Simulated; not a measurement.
# C5H11B9FeO3 (charge +1, doublet): what the fields show

Input file:

```
crystal:
  periodic: [false, false, false]
  atoms:
    - {symbol: Fe, position_ang: [0.094164, 0.105451, -1.623327]}
    - {symbol: C, position_ang: [-0.580535, 1.307990, 0.027301]}
    - {symbol: B, position_ang: [1.404093, -0.611473, -0.120835]}
    - {symbol: B, position_ang: [-0.000646, -0.060566, 2.353524]}
    - {symbol: B, position_ang: [1.511880, 0.243576, 1.442095]}
    - {symbol: B, position_ang: [0.264924, 1.501427, 1.507337]}
    - {symbol: B, position_ang: [-1.056457, -1.080325, 1.331932]}
    - {symbol: C, position_ang: [1.004333, 1.051600, 0.038735]}
    - {symbol: B, position_ang: [-1.318583, 0.696304, 1.433064]}
    - {symbol: B, position_ang: [-0.205458, -1.507369, -0.171853]}
    - {symbol: B, position_ang: [-1.474400, -0.135148, -0.151490]}
    - {symbol: B, position_ang: [0.714079, -1.353512, 1.367135]}
    - {symbol: H, position_ang: [-0.947803, 2.272031, -0.351355]}
    - {symbol: H, position_ang: [2.483076, -0.967336, -0.530559]}
    - {symbol: H, position_ang: [-0.024708, -0.108946, 3.557296]}
    - {symbol: H, position_ang: [2.618047, 0.465063, 1.860708]}
    - {symbol: H, position_ang: [0.423478, 2.623737, 1.904813]}
    - {symbol: H, position_ang: [-1.867448, -1.839726, 1.797261]}
    - {symbol: H, position_ang: [1.643203, 1.852140, -0.367783]}
    - {symbol: H, position_ang: [-2.328562, 1.224234, 1.820044]}
    - {symbol: H, position_ang: [-0.426621, -2.568858, -0.704479]}
    - {symbol: H, position_ang: [-2.603121, -0.116114, -0.573667]}
    - {symbol: H, position_ang: [1.226401, -2.349541, 1.812469]}
    - {symbol: C, position_ang: [1.239622, -0.933591, -2.592807]}
    - {symbol: O, position_ang: [1.920602, -1.592380, -3.235055]}
    - {symbol: C, position_ang: [-0.106103, 1.525150, -2.811802]}
    - {symbol: O, position_ang: [-0.213256, 2.386716, -3.557390]}
    - {symbol: C, position_ang: [-1.293659, -0.737701, -2.432215]}
    - {symbol: O, position_ang: [-2.100537, -1.292842, -3.029087]}
basis:
  gaussian: {orbitals: def2-TZVP, fitting: {mean_field: def2-universal-jkfit}, initial_orbitals: start.molden}
total_charge: 1
magnetization: {spin_polarized: true, initial_magnetization: 1}
hamiltonian: {xc: pbe0, dispersion: d4}
scf: {omitted_lower_state_checks: [starts]}
output: {orbitals: {seedname: orbitals}}
```

Launched as:

```sh
dft run in.yaml --threads 2 --pin off --events-out ev --progress --plain --max-ram 22528MiB --backend cuda --devices 0, --max-vram 18GiB
```

Geometry: PBE-D4/def2-SVP.

All numbers below come from an electronic-structure code, UKS PBE0-D4/def2-TZVP.

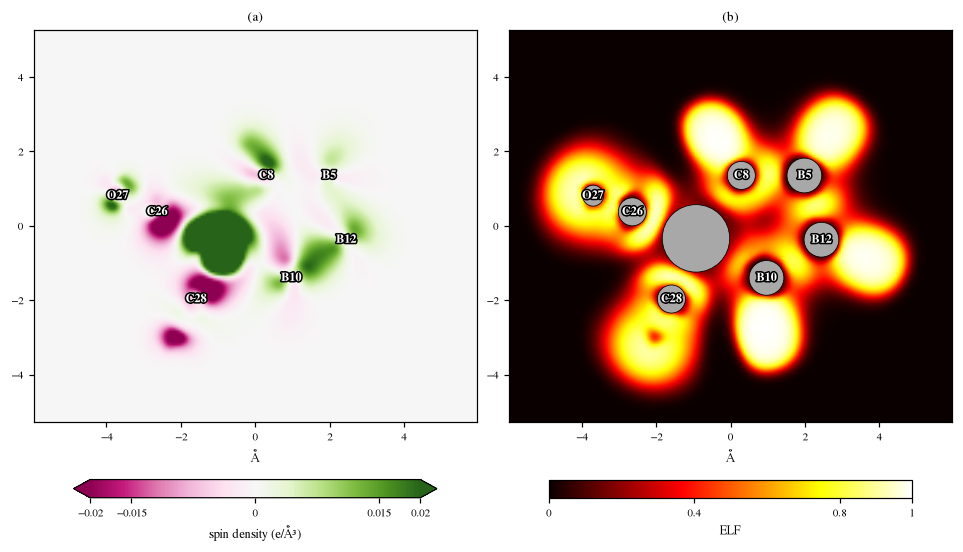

Figure 1. (a) spin density (α minus β); (b) ELF on the plane of atoms B5, B12 and B10. Grey discs cover the atomic cores in the ELF map.

Question: What does the map show?

Answer: Atoms in the plane: B, C and O. C–O (1.14 Å): the ELF peaks at about 0.85 between the atoms (a short, multiple covalent bond). C–B (1.70 Å): the ELF peaks at about 0.85 between the atoms (localised, covalent bonding). B–B (1.79 Å): the ELF peaks at about 0.85 between the atoms; localised, covalent bonding. The ELF also peaks beside O29 and O27, away from the bonds: non-bonding electrons, paired or unpaired. The unpaired spin (1 electron) lies mostly on Fe1 (about 0.8), in electrons by Hirshfeld's partition.

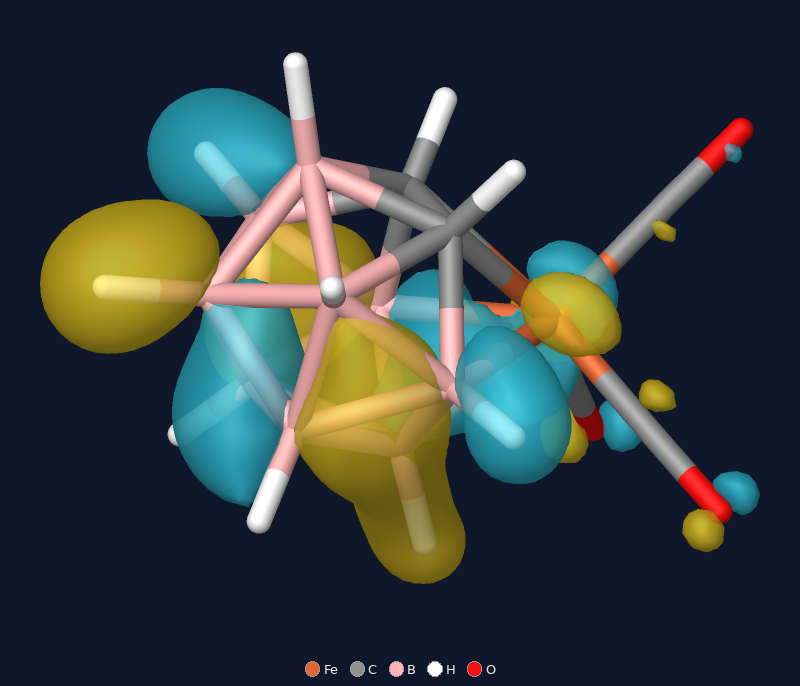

Figure 2. One frontier orbital at ±0.1 Å⁻³ᐟ² (yellow and cyan are the two phases), seen at a tilt.

Question: Which orbital is it: HOMO (α) or LUMO (α)?

Answer: The HOMO (α), at −12.63 eV. Its weight (Hirshfeld) is mainly on Fe1 (about 15 %), B12 (about 10 %), B4 (about 10 %), B7 (about 10 %), B9 (about 10 %) and B3 (about 10 %).

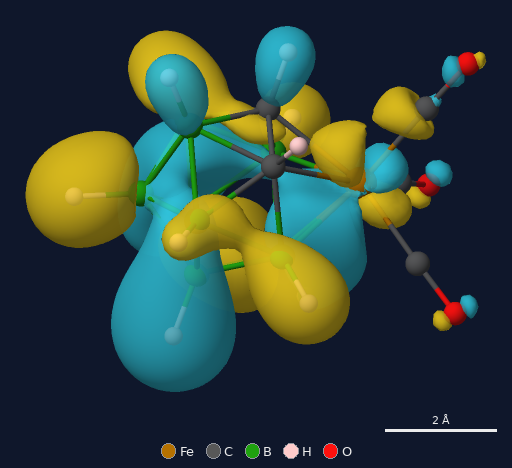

Figure 3. The HOMO−1 (β) at ±0.06 Å⁻³ᐟ² (yellow and cyan are the two phases), seen across its widest extent.

Question: Where does this orbital lie, and at what energy?

Answer: It lies mainly on B12 (about 15 %), B7 (about 15 %), B10 (about 10 %), H23 (about 10 %) and Fe1 (about 10 %). Its energy is −12.76 eV.

Time and hardware: the PBE0-D4/def2-TZVP single point behind this (29 atoms in its input) took 6 s of wall time on one NVIDIA H100 GPU, with 2 threads of AMD EPYC 7R13. The host and GPU were shared, and the program was a development build.
